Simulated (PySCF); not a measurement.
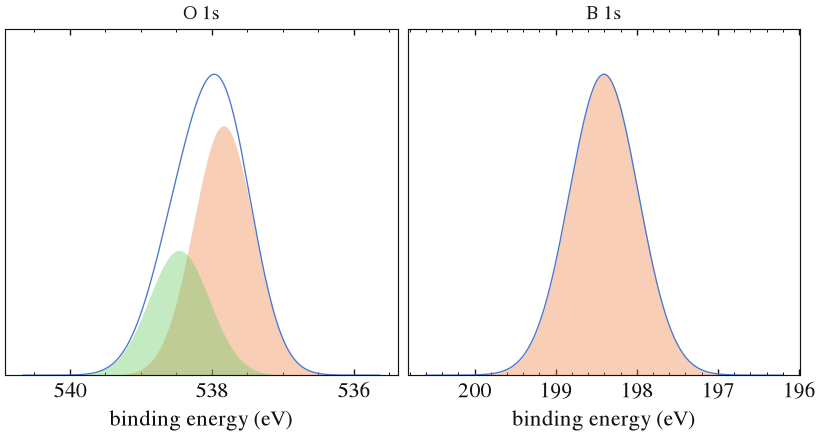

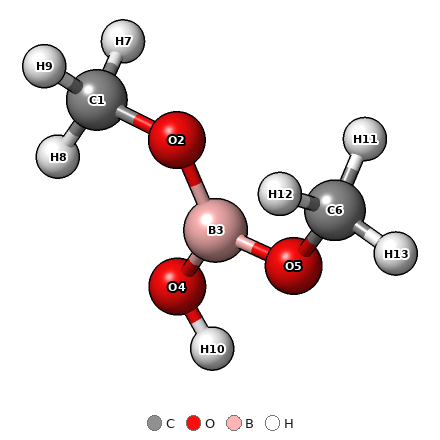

Simulated XPS of C₂H₇BO₃, SMILES COB(O)OC. Vertical core-electron binding energies by ΔSCF (HF, pcX-2 on the ionised atom, pcseg-1 elsewhere, spin-free X2C; PySCF, at a PBE0-D3(BJ)/def2-SVP geometry (no frequency check)), gas phase, against the vacuum level. One atom of each kind was ionised; within a panel, areas follow the number of like atoms, each panel is scaled alone, Gaussians of 1.0 eV full width. Only the regions named are shown. Lines closer than the width merge in the curve.

**Which atoms give which peak?**

```tsv
level	atoms	binding energy (eV)
O 1s	O4	538.5
O 1s	O2, O5	537.8
B 1s	B3	198.4
```

**How large is the chemical shift across the O 1s region?**

0.6 eV, from O2, O5 at 537.8 eV to O4 at 538.5 eV.

Caveats: one conformer of a flexible molecule.

Timing: the PySCF run behind this (13 atoms in its input) took 29 s on one thread of Arm Neoverse N1, with a peak memory of 0.52 GiB. The host was shared with other jobs.
